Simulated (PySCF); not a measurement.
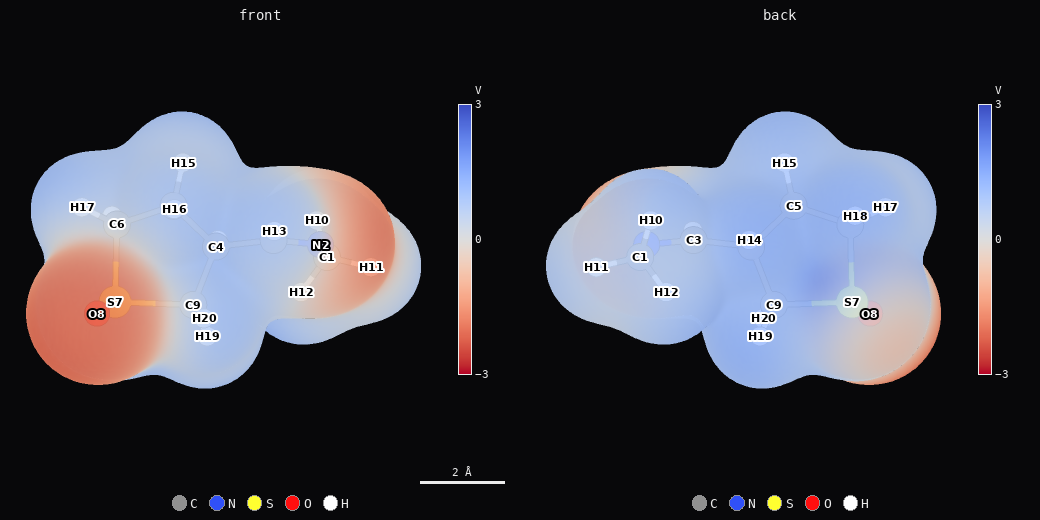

Figure 1: C$_{6}$H$_{11}$NOS. The molecular electrostatic potential painted on the density surface at 0.002 e/bohr³, seen from the front and from behind; the colour scale runs from red (negative) to blue (positive).

Geometry: GFN2-xTB.

The calculation used PBE0/pcSseg-1, SCF density, gas phase, non-relativistic in PySCF.

```xyz
20

C     2.9909    0.2023   -0.4280
N     2.3815   -0.8711    0.3073
C     1.1506   -0.9263    0.5353
C     0.0616    0.0328    0.1214
C    -1.0251    0.1802    1.1858
C    -2.1403    0.9646    0.5248
S    -2.3790    0.2132   -1.1604
O    -3.2764   -0.9278   -0.9876
C    -0.6502   -0.4983   -1.1184
H     3.0320    1.1073    0.1830
H     4.0111   -0.1015   -0.6589
H     2.4676    0.4370   -1.3590
H     0.8117   -1.7951    1.0917
H     0.4912    1.0173   -0.0909
H    -0.6492    0.6830    2.0789
H    -1.3956   -0.8061    1.4744
H    -3.0878    0.9075    1.0540
H    -1.8654    2.0060    0.3638
H    -0.1453   -0.2364   -2.0456
H    -0.7888   -1.5782   -1.0746
```

**Where is the surface potential most negative and most positive?**

The most negative region (about −2.1 V, or −48 kcal/mol for a unit charge) lies over O8, the most positive (about +1.5 V, or +35 kcal/mol for a unit charge) over C4, C6, S7 and C9. O8 is a likely acceptor of a hydrogen bond.

Timing: the PBE0/pcSseg-1 NMR shielding run behind this (20 atoms in its input) needed 65 s on one thread of Arm Neoverse V1, with a peak memory of 1 GiB. The host was shared, so the time is rough.
